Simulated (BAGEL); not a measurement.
# AlNH2ClF (SMILES [NH2][Al]([F])[Cl]): HF/6-31G(d) (density fitting with qzvpp-jkfit, spherical functions)

Aim: the vertical electron affinity of AlNH2ClF at HF/6-31G* (density fitting with qzvpp-jkfit, spherical functions), from 2 runs. 

Program for the calculation: BAGEL 1.2.2.

### 1 The system as given

AlNH2ClF has 6 atoms, charge 0, and is taken as a singlet. As SMILES, `[NH2][Al]([F])[Cl]`. The coordinates come from a PBE0-D4/def2-TZVP relaxation.

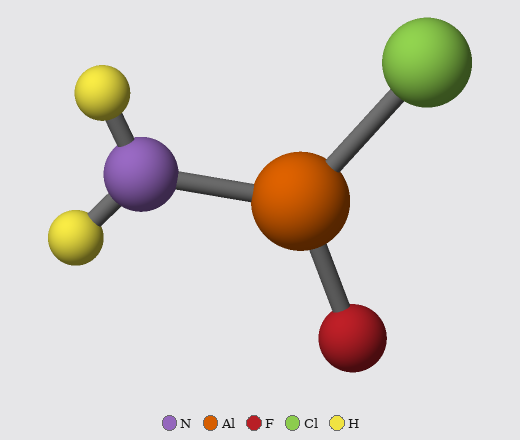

Viewed from a chosen angle; nitrogen purple, aluminium orange, fluorine red, chlorine green, hydrogen yellow.

### 2 A single-point energy at HF/6-31G(d) (density fitting with qzvpp-jkfit, spherical functions)

Contents of calc.json:

```json
{ "bagel" : [

{
  "title" : "molecule",
  "basis" : "6-31gs.json",
  "df_basis" : "qzvpp-jkfit",
  "angstrom" : true,
  "geometry" : [
    { "atom" : "N", "xyz" : [      -0.112300,       0.982600,      -0.025800 ] },
    { "atom" : "Al", "xyz" : [       0.152500,      -0.739100,       0.092300 ] },
    { "atom" : "F", "xyz" : [       1.041800,      -1.345500,       1.331100 ] },
    { "atom" : "Cl", "xyz" : [      -0.641100,      -2.049400,      -1.313600 ] },
    { "atom" : "H", "xyz" : [       0.246300,       1.661500,       0.624800 ] },
    { "atom" : "H", "xyz" : [      -0.645100,       1.426000,      -0.754900 ] }
  ]
},

{
  "title" : "hf"
},

{
  "title" : "print",
  "file" : "orbitals.molden",
  "orbitals" : true
}

]}
```

The basis set 6-31G* is read from a file made from the Basis Set Exchange's data (not shown).

Started as:

```sh
$ BAGEL_NUM_THREADS=1 BAGEL calc.json > calc.out
```

What it wrote:

```text
* using 1 threads per process

  ===============================================================
  ===============================================================

  *** Geometry ***

  { "atom" : "N", "xyz" : [     -0.212216,      1.856845,     -0.048755 ] },
  { "atom" : "Al", "xyz" : [      0.288183,     -1.396697,      0.174422 ] },
  { "atom" : "F", "xyz" : [      1.968717,     -2.542627,      2.515414 ] },
  { "atom" : "Cl", "xyz" : [     -1.211503,     -3.872805,     -2.482344 ] },
  { "atom" : "H", "xyz" : [      0.465440,      3.139780,      1.180701 ] },
  { "atom" : "H", "xyz" : [     -1.219062,      2.694749,     -1.426554 ] },

  Number of auxiliary basis functions:      446

  Since a DF basis is specified, we compute 2- and 3-index integrals:
    o Being stored without compression. Storage requirement is 0.016 GB

  Number of basis functions:       68
  Number of electrons      :       48

    * METHOD: MOLECULE                             0.13

  *** RHF ***

  === Nuclear Repulsion ===
   197.6634665035

      * DIIS with orbital gradients will be used.

  === RHF iteration (6-31gs.json) ===
      0       -856.36784728          0.02644372           0.04
      1       -856.53894542          0.01620066           0.03
      2       -856.62509326          0.00122305           0.03
      3       -856.62589245          0.00034880           0.03
      4       -856.62595843          0.00011221           0.03
      5       -856.62596495          0.00002897           0.03
      6       -856.62596578          0.00001168           0.03
      7       -856.62596591          0.00000242           0.03
      8       -856.62596592          0.00000055           0.03
      9       -856.62596592          0.00000020           0.03
     10       -856.62596592          0.00000008           0.03
     11       -856.62596592          0.00000003           0.03
     12       -856.62596592          0.00000001           0.03
    * SCF iteration converged.

    * Permanent dipole moment:
           (    0.135548,    -1.080538,     0.028211) a.u.

    * METHOD: HF                                   0.51

    * METHOD: PRINT                                0.00

  ===============================================================
```

It took 0.94 s on 1 thread of Intel Xeon 6975P-C (Granite Rapids), shared host; peak memory 0.091 GiB.

### 3 The doublet anion, same level

Contents of job.json:

```json
{ "bagel": [

{
  "title": "molecule",
  "basis": "6-31gs.json",
  "df_basis": "qzvpp-jkfit",
  "angstrom": true,
  "geometry": [
    { "atom": "N", "xyz": [      -0.112300,       0.982600,      -0.025800 ] },
    { "atom": "Al", "xyz": [       0.152500,      -0.739100,       0.092300 ] },
    { "atom": "F", "xyz": [       1.041800,      -1.345500,       1.331100 ] },
    { "atom": "Cl", "xyz": [      -0.641100,      -2.049400,      -1.313600 ] },
    { "atom": "H", "xyz": [       0.246300,       1.661500,       0.624800 ] },
    { "atom": "H", "xyz": [      -0.645100,       1.426000,      -0.754900 ] }
  ]
},

{
  "title": "uhf",
  "charge": -1,
  "nopen": 1
},

{
  "title": "print",
  "file": "orbitals.molden",
  "orbitals": true
}

]}
```

The basis set 6-31G* is read from a file made from the Basis Set Exchange's data (not shown).

Started as:

```sh
$ BAGEL_NUM_THREADS=1 BAGEL job.json > job.out
```

What it wrote:

```text
* using 1 threads per process

  ===============================================================
  ===============================================================

  *** Geometry ***

  { "atom" : "N", "xyz" : [     -0.212216,      1.856845,     -0.048755 ] },
  { "atom" : "Al", "xyz" : [      0.288183,     -1.396697,      0.174422 ] },
  { "atom" : "F", "xyz" : [      1.968717,     -2.542627,      2.515414 ] },
  { "atom" : "Cl", "xyz" : [     -1.211503,     -3.872805,     -2.482344 ] },
  { "atom" : "H", "xyz" : [      0.465440,      3.139780,      1.180701 ] },
  { "atom" : "H", "xyz" : [     -1.219062,      2.694749,     -1.426554 ] },

  Number of auxiliary basis functions:      446

  Since a DF basis is specified, we compute 2- and 3-index integrals:
    o Being stored without compression. Storage requirement is 0.016 GB

  Number of basis functions:       68
  Number of electrons      :       48

    * METHOD: MOLECULE                             0.14

  *** Open-shell HF ***

  === Nuclear Repulsion ===
   197.6634665035

      * DIIS with orbital gradients will be used.

  === UHF iteration (6-31gs.json) ===
      0       -856.20920440          0.05601204           0.07
      1       -856.42778167          0.03579218           0.07
      2       -856.50134243          0.02189625           0.06
      3       -856.54478266          0.00087800           0.06
      4       -856.54550366          0.00028027           0.06
      5       -856.54563750          0.00012548           0.06
      6       -856.54568296          0.00005326           0.06
      7       -856.54569284          0.00003293           0.06
      8       -856.54569625          0.00001378           0.06
      9       -856.54569691          0.00000605           0.06
     10       -856.54569702          0.00000305           0.06
     11       -856.54569704          0.00000228           0.06
     12       -856.54569706          0.00000213           0.06
     13       -856.54569707          0.00000211           0.06
     14       -856.54569707          0.00000211           0.06
     15       -856.54569706          0.00000210           0.06
     16       -856.54569701          0.00000200           0.06
     17       -856.54569693          0.00000175           0.08
     18       -856.54569681          0.00000135           0.08
     19       -856.54569672          0.00000072           0.07
     20       -856.54569670          0.00000040           0.07
     21       -856.54569670          0.00000025           0.06
     22       -856.54569670          0.00000013           0.06
     23       -856.54569670          0.00000007           0.06
     24       -856.54569670          0.00000006           0.06
     25       -856.54569670          0.00000006           0.08
     26       -856.54569670          0.00000005           0.07
     27       -856.54569670          0.00000005           0.07
     28       -856.54569670          0.00000005           0.06
     29       -856.54569670          0.00000005           0.06
     30       -856.54569670          0.00000005           0.06
     31       -856.54569670          0.00000005           0.06
     32       -856.54569670          0.00000005           0.06
     33       -856.54569670          0.00000004           0.06
     34       -856.54569670          0.00000003           0.06
     35       -856.54569670          0.00000002           0.06
     36       -856.54569670          0.00000001           0.06
    * SCF iteration converged.

    * S^2 (UHF) is 0.7582

    * Permanent dipole moment:
           (    0.188294,    -0.586021,     0.262547) a.u.

    * METHOD: UHF                                  2.51

    * METHOD: PRINT                                0.00

  ===============================================================
```

It took 3 s on 1 thread of Intel Xeon 6975P-C (Granite Rapids), shared host; peak memory 0.089 GiB.

### 4 Results

Level: HF/6-31G* (density fitting with qzvpp-jkfit, spherical functions).

```
                                         quantity          value
                   singlet AlNH2ClF: total energy  -856.62597 Eh
                  singlet AlNH2ClF: dipole moment         2.77 D
                    singlet AlNH2ClF: HOMO energy      -11.44 eV
                    singlet AlNH2ClF: LUMO energy        2.46 eV
                  singlet AlNH2ClF: HOMO–LUMO gap       13.91 eV
                      doublet anion: total energy  -856.54570 Eh
                              doublet anion: ⟨S²⟩          0.758
vertical electron affinity (to the doublet anion)      -2.184 eV
```

**Reading.** The anion lies 2.18 eV (50 kcal/mol) above the neutral: the electron isn't bound at this level, and such a value depends on the basis. Without diffuse functions anions come out too high. Hartree–Fock misses the correlation that binds many anions.
